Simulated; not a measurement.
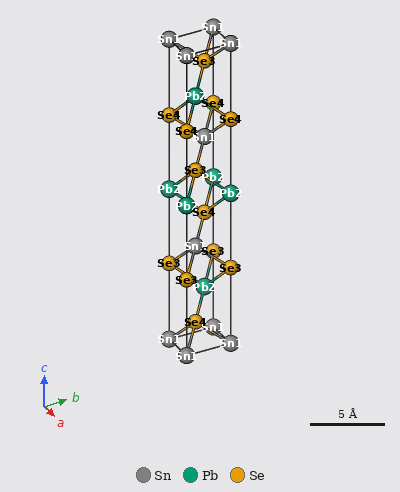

The starting structure (ball-and-stick view of the cell 3 times as large as that of the calculation, set on its symmetry axes, seen slightly off an axis; atoms are numbered from 1 in the order of the input). An atom can appear more than once, as a periodic image. Near neighbours in the periodic cell (some may lie outside the picture): Sn has 6 Se at 3.02 Å; Pb has 6 Se at 3.08 Å; Se has 3 Pb at 3.08 Å and 3 Sn at 3.02 Å.

**Molecular dynamics, with input and output: SnPbSe2 (part 1 of 2)**

The run: molecular dynamics of SnPbSe2 (R-3m, 4 atoms in the cell). Method and program: DFT, r2SCAN, plane waves, PAW, no spin polarisation.

The structure was built on a prototype by a generator; it need not be a known phase. The geometry comes from this level: r2SCAN. It belongs to a series of runs on one base structure; here: NVT, Langevin thermostat at 2200 K. Figures and captions count atoms from 1; the log counts them from 0 in places.

The input:
```yaml
crystal:
  lattice:
    - [2.1564975629, 1.2450544485, 7.0474587372]
    - [-2.1564975629, 1.2450544485, 7.0474587372]
    - [0.0, -2.4901088969, 7.0474587372]
  atoms:
    - { symbol: Sn, position: [1.0, 0.0, 0.0] }
    - { symbol: Pb, position: [0.5, 0.5, 0.5] }
    - { symbol: Se, position: [0.2526657271, 0.2526657271, 0.2526657271] }
    - { symbol: Se, position: [0.7473342729, 0.7473342729, 0.7473342729] }
kpoints:
  mp_grid: { grid: [4, 4, 4] }
hamiltonian:
  xc: r2scan
scf:
  occupations: { method: fermi_dirac, width: 0.19 }
md:
  ensemble: nvt_langevin
  temperature: 2200
  timestep: 3.0
  n_steps: 20
  initial_velocities: maxwell_boltzmann
  seed: 6702
```

Launch command:
```bash
dft run input.yaml --threads 4 --pin off --max-ram 3686MiB --backend cpu --events-out ev --progress --plain --runs-dir out
```

What the program printed:
```
Warning: md: disabling space-group detection — thermal motion breaks the input geometry's symmetry, so no spatial operation reduces the k-mesh or symmetrises the density; time reversal is kept, so that k and −k are solved as one point where they differ and the mesh holds both, and exact exchange and, on two spinor components, a DFT+U term hold to it where the run has them: on two components no moment then forms, and a state that bears one, which a typed moment (crystal.atoms[].spin; refused beside efield: under a hybrid functional) reaches, can lie lower, under hf by electronvolts; crystal.symmetry.detect: false (a key that needs symmetry detection or time reversal refuses this as the deck is read) with time_reversal: false beside it drops time reversal too
basis.fft_grid_basis auto: the FFT boxes are laid along the combinations [[1, 0, -1], [0, 1, -1], [0, 0, 1]] of the cell's own vectors, 4.313, 4.313 and 7.474 Å long. The dense box has 32×32×60 points. Along the cell's own vectors, as sized, it would have 60×60×60, 3.52 times as many. Of the 12 symmetry operations that the crystal satisfies within crystal.symmetry.tolerance (time reversal apart; of a slab, those that keep its plane) the dense box along the cell's own vectors carries 12, and the one as laid loses 8 of those. basis.fft_grid_basis: typed keeps the cell's own vectors: state it where this run's energies or levels are differenced outside the engine with another run's, or held beside a run that keeps those vectors.
band count auto-derived: 38 (N_el = 60.0; filled up to band 30; 36 by the electrons, moments and atoms)
Engine: dft, x86_64-unknown-linux-gnu
Pseudopotentials: kind: paw
Pseudopotential: Sn, paw, valence charge 14, recommended cutoff 500 eV (meta_gga), Sn.paw
Pseudopotential: Pb, paw, valence charge 14, recommended cutoff 500 eV (meta_gga), Pb.paw
Pseudopotential: Se, paw, valence charge 16, recommended cutoff 500 eV (meta_gga), Se.paw
Functional definition: r2SCAN
  parameter k0 = 0.174
  parameter k1 = 0.065
  parameter a1 = 4.9479
  exchange = r2scan_x(k0 = k0, k1 = k1, a1 = a1)
  correlation = r2scan_c
Crystal: 4 atoms, lattice volume = 113.533 Å³
Basis set: ecut = 500 eV, 2917 PW (Γ), FFT grids on a1−a3, a2−a3, a3, exchange–correlation on 128×128×240 points (64 copies of the dense FFT grid, shifted against one another)
Bands: 38, of which v1, the nominal top of the filled ones, is band 30 counted from 1 (29 counted from 0)
Symmetry: 1 space group operations
k-points: 36 of 64 (time reversal used)
Non-local potential: Sn, projectors of the file, l = 0: 2, l = 1: 2, l = 2: 2, l = 3: 2
Non-local potential: Pb, projectors of the file, l = 0: 2, l = 1: 2, l = 2: 2, l = 3: 2
Non-local potential: Se, projectors of the file, l = 0: 2, l = 1: 2, l = 2: 3, l = 3: 1
PAW form: soft (Blöchl's): semilocal exchange-correlation on the pseudo side does not see the compensation charge
PAW frozen core: Sn, regenerated for the run's functional (the file was generated under x = pbe(κ = 0.804, μ = 0.2195149727645171), c = pbe(β = 0.06672455060314922))
PAW frozen core: Pb, regenerated for the run's functional (the file was generated under x = pbe(κ = 0.804, μ = 0.2195149727645171), c = pbe(β = 0.06672455060314922))
PAW frozen core: Se, regenerated for the run's functional (the file was generated under x = pbe(κ = 0.804, μ = 0.2195149727645171), c = pbe(β = 0.06672455060314922))
PAW one-centre angular grid: Sn, 590 points (default); XC on 249 of its mesh's 2787 points in the sphere
PAW one-centre angular grid: Pb, 590 points (default); XC on 160 Gauss nodes
PAW one-centre angular grid: Se, 590 points (default); XC on 160 Gauss nodes
Initial density: superposition of atomic densities (neutral atoms: chi_scale 0, normalization atom), corrected by the library's trained network
Initial wavefunctions: pseudopotential atomic-orbital guess
Functional: x = r2scan, c = r2scan; τ floored in thin density (d = 2e-4 eV/Å³)
SCF iter   1: F=—  HF=-28917.928941 eV  |F-HF|=—  |Δ(HF+E_count)|=         —  Δρ=5.29e-3  dr2=3.35e-2  dr2_τ=4.88e-3  ethr=1.77e-3  ⟨swp⟩=9.7  Hψ=6344  notcnv=0
preconditioner: auto → Kerker (q_TF=auto, 2.453 Å⁻¹)  [metal: Δε(μ)=0.105 eV  Ē_g=13.993 eV  σ=0.190 eV  W_gap=0.14  n_scr=28 (ndim 8)  ℏωp=19.1 eV  f_vac=0.019  D(μ)=0.40/eV (n_scr^D=0)]
SCF iter   2: F=—  HF=-28917.935249 eV  |F-HF|=—  |Δ(HF+E_count)|=   6.31e-3  Δρ=2.71e-3  dr2=1.07e-2  dr2_τ=1.86e-4  ethr=5.59e-5  ⟨swp⟩=3.0  Hψ=2741  notcnv=0
SCF iter   3: F=—  HF=-28917.933638 eV  |F-HF|=—  |Δ(HF+E_count)|=   1.61e-3  Δρ=9.36e-4  dr2=1.67e-3  dr2_τ=1.64e-5  ethr=1.79e-5  ⟨swp⟩=2.3  Hψ=1910  notcnv=0
SCF iter   4: F=—  HF=-28917.933550 eV  |F-HF|=—  |Δ(HF+E_count)|=   8.85e-5  Δρ=3.21e-4  dr2=9.84e-5  dr2_τ=4.13e-6  ethr=2.79e-6  ⟨swp⟩=2.0  Hψ=1706  notcnv=0
SCF iter   5: F=—  HF=-28917.933583 eV  |F-HF|=—  |Δ(HF+E_count)|=   3.33e-5  Δρ=1.00e-4  dr2=1.69e-5  dr2_τ=2.49e-7  ethr=1.64e-7  ⟨swp⟩=2.0  Hψ=2452  notcnv=0
SCF iter   6: F=—  HF=-28917.933585 eV  |F-HF|=—  |Δ(HF+E_count)|=   1.89e-6  Δρ=2.87e-5  dr2=2.01e-6  dr2_τ=3.16e-8  ethr=2.82e-8  ⟨swp⟩=2.0  Hψ=2092  notcnv=0
SCF iter   7: F=—  HF=-28917.933590 eV  |F-HF|=—  |Δ(HF+E_count)|=   5.49e-6  Δρ=1.35e-5  dr2=4.38e-7  dr2_τ=3.03e-9  ethr=3.35e-9  ⟨swp⟩=2.0  Hψ=2092  notcnv=0
SCF iter   8: F=—  HF=-28917.933590 eV  |F-HF|=—  |Δ(HF+E_count)|=   2.63e-8  Δρ=4.23e-6  dr2=3.82e-8  dr2_τ=5.50e-10  ethr=7.30e-10  ⟨swp⟩=2.0  Hψ=1765  notcnv=0
SCF iter   9: F=—  HF=-28917.933590 eV  |F-HF|=—  |Δ(HF+E_count)|=   7.09e-9  Δρ=1.77e-6  dr2=5.47e-9  dr2_τ=6.90e-11  ethr=6.37e-11  ⟨swp⟩=2.2  Hψ=1937  notcnv=0
SCF iter  10: F=-28917.933590 eV  HF=-28917.933590 eV  |F-HF|=1.09e-9  |Δ(HF+E_count)|=  6.08e-10  Δρ=5.26e-7  dr2=6.65e-10  dr2_τ=2.54e-11  ethr=6.67e-12  ⟨swp⟩=4.4  Hψ=4611  notcnv=0
SCF 1 converged in 10 iterations: F = -28917.933590 eV  dr2 = 6.65e-10
  greatest PAW one-centre occupation: 1.000 electrons in one spin orbital (limit 2), on the Se atom at site 2 (counted from 0), in its partial waves of l = 2
md step     0: t =     0.00 fs  T =  1650.0 K  F+E_penalty+E_count = -28917.93359027 eV  E_kin = 0.853116 eV  (10 SCF iters)
Initial density: handed on by an earlier stage of this run
Initial wavefunctions: those handed on with the density
iter 1 solved again at ethr=3.02e-6 eV; its pass at ethr=3.10e-3 eV (dr2=1.81e-3 eV) is discarded
SCF iter   1: F=—  HF=-28917.920676 eV  |F-HF|=—  |Δ(HF+E_count)|=         —  Δρ=1.20e-3  dr2=1.77e-3  dr2_τ=9.37e-3  ethr=3.02e-6  ⟨swp⟩=1.1  Hψ=7935  notcnv=0
preconditioner: auto → Kerker (q_TF=auto, 2.453 Å⁻¹)  [metal: Δε(μ)=0.104 eV  Ē_g=13.946 eV  σ=0.190 eV  W_gap=0.14  n_scr=28 (ndim 8)  ℏωp=19.1 eV  f_vac=0.022  D(μ)=0.40/eV (n_scr^D=0)]
SCF iter   2: F=—  HF=-28917.930419 eV  |F-HF|=—  |Δ(HF+E_count)|=   9.74e-3  Δρ=5.75e-4  dr2=4.05e-4  dr2_τ=7.09e-6  ethr=2.95e-6  ⟨swp⟩=2.0  Hψ=2135  notcnv=0
SCF iter   3: F=—  HF=-28917.930417 eV  |F-HF|=—  |Δ(HF+E_count)|=   1.41e-6  Δρ=3.32e-4  dr2=1.99e-4  dr2_τ=1.62e-6  ethr=6.74e-7  ⟨swp⟩=1.0  Hψ=1368  notcnv=0
SCF iter   4: F=—  HF=-28917.930430 eV  |F-HF|=—  |Δ(HF+E_count)|=   1.29e-5  Δρ=8.54e-5  dr2=2.93e-5  dr2_τ=1.66e-7  ethr=3.31e-7  ⟨swp⟩=2.1  Hψ=1658  notcnv=0
SCF iter   5: F=—  HF=-28917.930433 eV  |F-HF|=—  |Δ(HF+E_count)|=   3.27e-6  Δρ=2.48e-5  dr2=2.25e-6  dr2_τ=2.99e-8  ethr=4.89e-8  ⟨swp⟩=2.7  Hψ=2094  notcnv=0
SCF iter   6: F=—  HF=-28917.930433 eV  |F-HF|=—  |Δ(HF+E_count)|=   4.15e-8  Δρ=1.37e-5  dr2=5.54e-7  dr2_τ=7.79e-9  ethr=3.75e-9  ⟨swp⟩=2.0  Hψ=2449  notcnv=0
SCF iter   7: F=—  HF=-28917.930433 eV  |F-HF|=—  |Δ(HF+E_count)|=   8.50e-8  Δρ=6.28e-6  dr2=1.66e-7  dr2_τ=1.95e-9  ethr=9.23e-10  ⟨swp⟩=2.0  Hψ=2452  notcnv=0
SCF iter   8: F=—  HF=-28917.930433 eV  |F-HF|=—  |Δ(HF+E_count)|=   7.13e-9  Δρ=2.64e-6  dr2=2.55e-8  dr2_τ=1.63e-10  ethr=2.77e-10  ⟨swp⟩=2.0  Hψ=2200  notcnv=0
SCF iter   9: F=-28917.930433 eV  HF=-28917.930433 eV  |F-HF|=3.24e-10  |Δ(HF+E_count)|=  3.64e-11  Δρ=9.77e-7  dr2=2.83e-9  dr2_τ=2.28e-11  ethr=6.67e-12  ⟨swp⟩=3.2  Hψ=4769  notcnv=0
SCF 2 converged in 9 iterations: F = -28917.930433 eV  dr2 = 2.83e-9
md step     1: t =     3.00 fs  T =  1784.3 K  F+E_penalty+E_count = -28917.93043330 eV  E_kin = 0.922568 eV  (9 SCF iters)
[... from here on the SCF iterations and repeated set-up lines of each step are left out, up to the last step ...]
SCF 3 converged in 9 iterations: F = -28917.920648 eV  dr2 = 3.01e-9
md step     2: t =     6.00 fs  T =  1930.4 K  F+E_penalty+E_count = -28917.92064816 eV  E_kin = 0.998111 eV  (9 SCF iters)
SCF 4 converged in 10 iterations: F = -28917.903000 eV  dr2 = 8.42e-10
md step     3: t =     9.00 fs  T =  2194.7 K  F+E_penalty+E_count = -28917.90300015 eV  E_kin = 1.134773 eV  (10 SCF iters)
SCF 5 converged in 9 iterations: F = -28917.877306 eV  dr2 = 1.95e-9
md step     4: t =    12.00 fs  T =  2474.4 K  F+E_penalty+E_count = -28917.87730579 eV  E_kin = 1.279365 eV  (9 SCF iters)
SCF 6 converged in 7 iterations: F = -28917.843925 eV  dr2 = 2.08e-9
md step     5: t =    15.00 fs  T =  2831.6 K  F+E_penalty+E_count = -28917.84392493 eV  E_kin = 1.464075 eV  (7 SCF iters)
SCF 7 converged in 7 iterations: F = -28917.802432 eV  dr2 = 1.82e-9
md step     6: t =    18.00 fs  T =  2532.8 K  F+E_penalty+E_count = -28917.80243164 eV  E_kin = 1.309539 eV  (7 SCF iters)
SCF 8 converged in 7 iterations: F = -28917.754225 eV  dr2 = 9.37e-10
md step     7: t =    21.00 fs  T =  2663.0 K  F+E_penalty+E_count = -28917.75422501 eV  E_kin = 1.376881 eV  (7 SCF iters)
SCF 9 converged in 7 iterations: F = -28917.702235 eV  dr2 = 2.81e-9
md step     8: t =    24.00 fs  T =  1977.0 K  F+E_penalty+E_count = -28917.70223479 eV  E_kin = 1.022176 eV  (7 SCF iters)
SCF 10 converged in 7 iterations: F = -28917.649715 eV  dr2 = 1.87e-9
md step     9: t =    27.00 fs  T =  1593.4 K  F+E_penalty+E_count = -28917.64971549 eV  E_kin = 0.823874 eV  (7 SCF iters)
SCF 11 converged in 9 iterations: F = -28917.598578 eV  dr2 = 1.82e-9
md step    10: t =    30.00 fs  T =  1474.8 K  F+E_penalty+E_count = -28917.59857803 eV  E_kin = 0.762546 eV  (9 SCF iters)
SCF 12 converged in 8 iterations: F = -28917.547148 eV  dr2 = 7.17e-10
md step    11: t =    33.00 fs  T =  1396.9 K  F+E_penalty+E_count = -28917.54714792 eV  E_kin = 0.722254 eV  (8 SCF iters)
SCF 13 converged in 7 iterations: F = -28917.488903 eV  dr2 = 1.23e-9
md step    12: t =    36.00 fs  T =  1451.7 K  F+E_penalty+E_count = -28917.48890334 eV  E_kin = 0.750592 eV  (7 SCF iters)
SCF 14 converged in 7 iterations: F = -28917.428167 eV  dr2 = 8.16e-10
md step    13: t =    39.00 fs  T =  1400.8 K  F+E_penalty+E_count = -28917.42816731 eV  E_kin = 0.724271 eV  (7 SCF iters)
SCF 15 converged in 7 iterations: F = -28917.374220 eV  dr2 = 1.33e-9
md step    14: t =    42.00 fs  T =  1556.1 K  F+E_penalty+E_count = -28917.37422037 eV  E_kin = 0.804588 eV  (7 SCF iters)
SCF 16 converged in 7 iterations: F = -28917.332060 eV  dr2 = 2.71e-9
md step    15: t =    45.00 fs  T =  1577.0 K  F+E_penalty+E_count = -28917.33205989 eV  E_kin = 0.815359 eV  (7 SCF iters)
SCF 17 converged in 7 iterations: F = -28917.296006 eV  dr2 = 2.58e-9
md step    16: t =    48.00 fs  T =  1482.7 K  F+E_penalty+E_count = -28917.29600589 eV  E_kin = 0.766600 eV  (7 SCF iters)
SCF 18 converged in 8 iterations: F = -28917.255234 eV  dr2 = 5.12e-10
md step    17: t =    51.00 fs  T =  1603.2 K  F+E_penalty+E_count = -28917.25523372 eV  E_kin = 0.828932 eV  (8 SCF iters)
SCF 19 converged in 7 iterations: F = -28917.213509 eV  dr2 = 1.34e-9
md step    18: t =    54.00 fs  T =  1654.1 K  F+E_penalty+E_count = -28917.21350906 eV  E_kin = 0.855231 eV  (7 SCF iters)
SCF 20 converged in 7 iterations: F = -28917.168634 eV  dr2 = 2.17e-9
md step    19: t =    57.00 fs  T =  1744.2 K  F+E_penalty+E_count = -28917.16863448 eV  E_kin = 0.901844 eV  (7 SCF iters)
iter 1 solved again at ethr=2.84e-6 eV; its pass at ethr=3.10e-3 eV (dr2=1.71e-3 eV) is discarded
SCF iter   1: F=—  HF=-28917.108471 eV  |F-HF|=—  |Δ(HF+E_count)|=         —  Δρ=1.18e-3  dr2=1.66e-3  dr2_τ=1.20e-2  ethr=2.84e-6  ⟨swp⟩=2.0  Hψ=7906  notcnv=0
preconditioner: auto → Kerker (q_TF=auto, 2.453 Å⁻¹)  [metal: Δε(μ)=0.115 eV  Ē_g=14.009 eV  σ=0.190 eV  W_gap=0.15  n_scr=28 (ndim 8)  ℏωp=19.1 eV  f_vac=0.023  D(μ)=0.37/eV (n_scr^D=0)]
SCF iter   2: F=—  HF=-28917.120685 eV  |F-HF|=—  |Δ(HF+E_count)|=   1.22e-2  Δρ=5.16e-4  dr2=5.41e-4  dr2_τ=6.37e-6  ethr=2.77e-6  ⟨swp⟩=2.0  Hψ=2140  notcnv=0
SCF iter   3: F=—  HF=-28917.120661 eV  |F-HF|=—  |Δ(HF+E_count)|=   2.37e-5  Δρ=3.08e-4  dr2=2.87e-4  dr2_τ=1.42e-6  ethr=9.01e-7  ⟨swp⟩=1.0  Hψ=1368  notcnv=0
SCF iter   4: F=—  HF=-28917.120654 eV  |F-HF|=—  |Δ(HF+E_count)|=   7.58e-6  Δρ=9.46e-5  dr2=4.12e-5  dr2_τ=2.34e-7  ethr=4.79e-7  ⟨swp⟩=2.1  Hψ=1621  notcnv=0
SCF iter   5: F=—  HF=-28917.120648 eV  |F-HF|=—  |Δ(HF+E_count)|=   5.10e-6  Δρ=3.18e-5  dr2=5.88e-6  dr2_τ=5.15e-8  ethr=6.87e-8  ⟨swp⟩=2.2  Hψ=1791  notcnv=0
SCF iter   6: F=—  HF=-28917.120652 eV  |F-HF|=—  |Δ(HF+E_count)|=   3.80e-6  Δρ=1.81e-5  dr2=1.02e-6  dr2_τ=1.44e-8  ethr=9.79e-9  ⟨swp⟩=2.1  Hψ=2253  notcnv=0
SCF iter   7: F=—  HF=-28917.120652 eV  |F-HF|=—  |Δ(HF+E_count)|=   2.83e-8  Δρ=9.03e-6  dr2=3.24e-7  dr2_τ=3.12e-9  ethr=1.70e-9  ⟨swp⟩=2.0  Hψ=2271  notcnv=0
SCF iter   8: F=—  HF=-28917.120652 eV  |F-HF|=—  |Δ(HF+E_count)|=   1.79e-8  Δρ=3.69e-6  dr2=3.34e-8  dr2_τ=4.41e-10  ethr=5.40e-10  ⟨swp⟩=2.0  Hψ=2271  notcnv=0
SCF iter   9: F=—  HF=-28917.120652 eV  |F-HF|=—  |Δ(HF+E_count)|=   5.84e-9  Δρ=1.45e-6  dr2=4.58e-9  dr2_τ=9.38e-11  ethr=5.57e-11  ⟨swp⟩=2.0  Hψ=2452  notcnv=0
SCF iter  10: F=-28917.120652 eV  HF=-28917.120652 eV  |F-HF|=1.31e-10  |Δ(HF+E_count)|=   1.27e-9  Δρ=5.69e-7  dr2=4.84e-10  dr2_τ=1.58e-11  ethr=6.67e-12  ⟨swp⟩=4.5  Hψ=4789  notcnv=0
SCF 21 converged in 10 iterations: F = -28917.120652 eV  dr2 = 4.84e-10
md step    20: t =    60.00 fs  T =  1588.0 K  F+E_penalty+E_count = -28917.12065220 eV  E_kin = 0.821076 eV  (10 SCF iters)
iter 1 solved again at ethr=1.00e-12 eV; its pass at ethr=3.10e-3 eV (dr2=4.84e-10 eV) is discarded
SCF iter   1: F=—  HF=-28917.120652 eV  |F-HF|=—  |Δ(HF+E_count)|=         —  Δρ=5.69e-7  dr2=4.84e-10  dr2_τ=1.58e-11  ethr=1.00e-12  ⟨swp⟩=2.2  Hψ=6104  notcnv=0
preconditioner: auto → Kerker (q_TF=auto, 2.453 Å⁻¹)  [metal: Δε(μ)=0.096 eV  Ē_g=14.008 eV  σ=0.190 eV  W_gap=0.13  n_scr=28 (ndim 8)  ℏωp=19.1 eV  f_vac=0.023  D(μ)=0.37/eV (n_scr^D=0)]
SCF iter   2: F=-28917.120652 eV  HF=-28917.120652 eV  |F-HF|=9.46e-11  |Δ(HF+E_count)|=    0.00e0  Δρ=3.86e-7  dr2=2.47e-10  dr2_τ=3.85e-12  ethr=1.00e-12  ⟨swp⟩=3.4  Hψ=3702  notcnv=0
SCF 22 converged in 2 iterations: F = -28917.120652 eV  dr2 = 2.47e-10
```

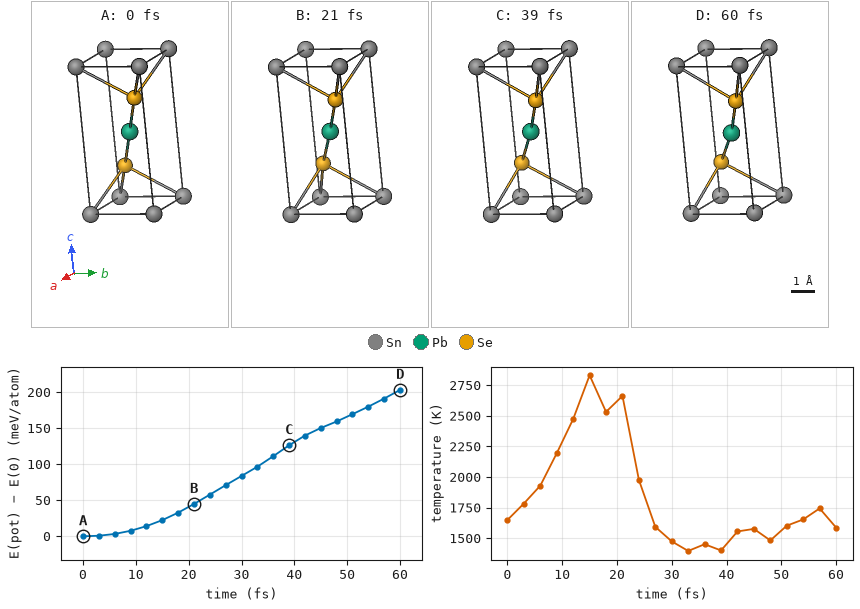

Frames of the molecular dynamics (ball-and-stick, reduced simulation cell, seen slightly off an axis) above the curves, on which the letters mark them. The trajectory kept here has 21 frames over 60 fs. The temperature starts at 1650 K, ranges from 1397 to 2832 K and averages 1539 K over the second half. The potential energy ends 203.2 meV/atom above its first value. With the common drift removed, the root-mean-square displacement is 0.30 Å.

The r2SCAN dynamics run behind this (4 atoms in its input) needed 4.8 min of wall time on 4 threads of Intel Xeon at 2.5 GHz (Skylake/Cascade Lake), with a peak memory of 0.83 GiB. The host was shared, and the program was a development build.
